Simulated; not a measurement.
# The built-in dipole of two-faced layers: capped honeycombs, from H-CC-F chair to F-AlN-H chair

A layer with unlike faces has two vacuum levels. Is the higher one on the side of the more electronegative element, and does the step grow with the difference?

How it was computed: unnamed code, plane waves with PAW datasets (the program's set soft_2), PBE with a dispersion term; cell and atoms relaxed, 18 Å of vacuum with a dipole correction, no spin-orbit coupling; no spin. The step is the upper vacuum level less the lower; electronegativities are Pauling's.

Results:

| layer | upper / lower face | electronegativity, upper less lower | step (eV) | dipole per cell (D) | gap (eV) |
| --- | --- | --- | --- | --- | --- |
| H-CC-F chair | H / F | −1.78 | −4.81 | +0.73 | 2.60 |
| H-SiC-F chair | H / F | −1.78 | −2.39 | +0.54 | 2.69 |
| H-CC-Cl chair | H / Cl | −0.96 | −2.07 | +0.36 | 0.42 |
| H-SiSi-F chair | H / F | −1.78 | −1.93 | +0.67 | 1.65 |
| H-SiSi-Cl chair | H / Cl | −0.96 | −1.11 | +0.38 | 1.87 |
| H-GaAs-Cl chair | H / Cl | −0.96 | −0.62 | +0.23 | 1.36 |
| F-SiC-H chair | F / H | +1.78 | +4.29 | −0.96 | 3.50 |
| F-GaN-H chair | F / H | +1.78 | +7.27 | −1.76 | 2.34 |
| F-AlN-H chair | F / H | +1.78 | +7.34 | −1.67 | 3.05 |

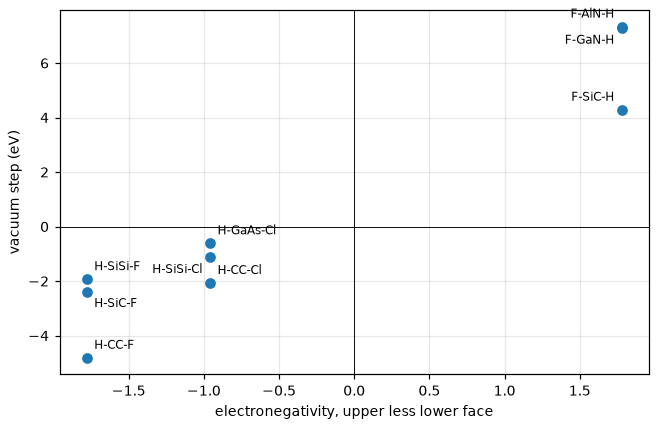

Vacuum step against the difference in electronegativity.

**Answer.** In 9 of 9 layers the higher vacuum level lies on the more electronegative face by over 0.1 eV. The step runs from −4.81 eV (H-CC-F chair) to +7.34 eV (F-AlN-H chair) and follows the difference closely (correlation 0.96), mostly through its sign. Worked for F-AlN-H chair: the step is −p/(ε₀A), so p = −(+7.34) × 8.59 Å² / 180.95 V·Å = −0.348 e·Å, or −1.67 D; a positive dipole points up.

What the numbers leave out: The layers are built from prototypes, and their stability was not tested; gaps of layers with heavy elements would shrink with spin-orbit coupling. The polar backbone adds to the step of the caps. The table is a selection: not every member that was run is listed.

Measured cost of this study's runs, whether or not they are used above (PBE-D3(BJ), 4 atoms, cutoff 420 eV), on shared hosts:

| run | formula | k-mesh | hardware | runs | wall time |
| --- | --- | --- | --- | --- | --- |
| cell relaxation | HC2F; Si2HCl | 12×12×1 to 18×18×1 | 2 threads of Arm Neoverse V1 | 2 | 41 to 48 s each |
| SCF, bands and DOS | HC2F; Si2HCl | 18×18×1 to 24×24×1 | 2 threads of Arm Neoverse V1 | 2 | 10 to 12 s each |
| SCF and bands | HC2F; Si2HCl | 18×18×1 to 24×24×1 | 2 threads of Arm Neoverse V1 | 4 | 11 to 13 s each |
| cell relaxation | SiHCF; Si2HF | 12×12×1 | 2 threads of Intel Xeon Platinum 8375C at 2.90GHz (Ice Lake) | 2 | 38 to 47 s each |
| SCF, bands and DOS | SiHCF; Si2HF | 18×18×1 | 2 threads of Intel Xeon Platinum 8375C at 2.90GHz (Ice Lake) | 2 | 6.5 to 7.8 s each |
| SCF and bands | SiHCF; Si2HF | 18×18×1 | 2 threads of Intel Xeon Platinum 8375C at 2.90GHz (Ice Lake) | 4 | 6.8 to 8.4 s each |
| cell relaxation | HC2Cl | 18×18×1 | 2 threads of Arm Neoverse V2 | 1 | 59 s |
| SCF, bands and DOS | HC2Cl | 24×24×1 | 2 threads of Arm Neoverse V2 | 1 | 8.8 s |
| SCF and bands | HC2Cl | 24×24×1 | 2 threads of Arm Neoverse V2 | 2 | 10 s each |
| cell relaxation | GaAsHCl | 12×12×1 | 2 threads of AMD EPYC 9R45 (Zen 5) | 1 | 30 s |
| SCF, bands and DOS | GaAsHCl | 12×12×1 | 2 threads of AMD EPYC 9R45 (Zen 5) | 1 | 4.6 s |
| SCF and bands | GaAsHCl | 12×12×1 | 2 threads of AMD EPYC 9R45 (Zen 5) | 2 | 4.8 to 4.9 s each |
| cell relaxation | SiHCF | 12×12×1 | 2 threads of Intel Xeon Platinum 8559C (Emerald Rapids) | 1 | 23 s |
| SCF, bands and DOS | SiHCF | 18×18×1 | 2 threads of Intel Xeon Platinum 8559C (Emerald Rapids) | 1 | 5.1 s |
| SCF and bands | SiHCF | 18×18×1 | 2 threads of Intel Xeon Platinum 8559C (Emerald Rapids) | 2 | 5.6 to 6 s each |
| cell relaxation | GaHNF | 12×12×1 | 2 threads of Arm Neoverse N1 | 1 | 89 s |
| SCF, bands and DOS | GaHNF | 18×18×1 | 2 threads of Arm Neoverse N1 | 1 | 19 s |
| SCF and bands | GaHNF | 18×18×1 | 2 threads of Arm Neoverse N1 | 2 | 21 to 22 s each |
| cell relaxation | AlHNF | 12×12×1 | 2 threads of Intel Xeon 6975P-C (Granite Rapids) | 1 | 46 s |
| SCF, bands and DOS | AlHNF | 18×18×1 | 2 threads of Intel Xeon 6975P-C (Granite Rapids) | 2 | 42 to 45 s each |
| SCF and bands | AlHNF | 18×18×1 | 2 threads of Intel Xeon 6975P-C (Granite Rapids) | 4 | 11 to 12 s each |
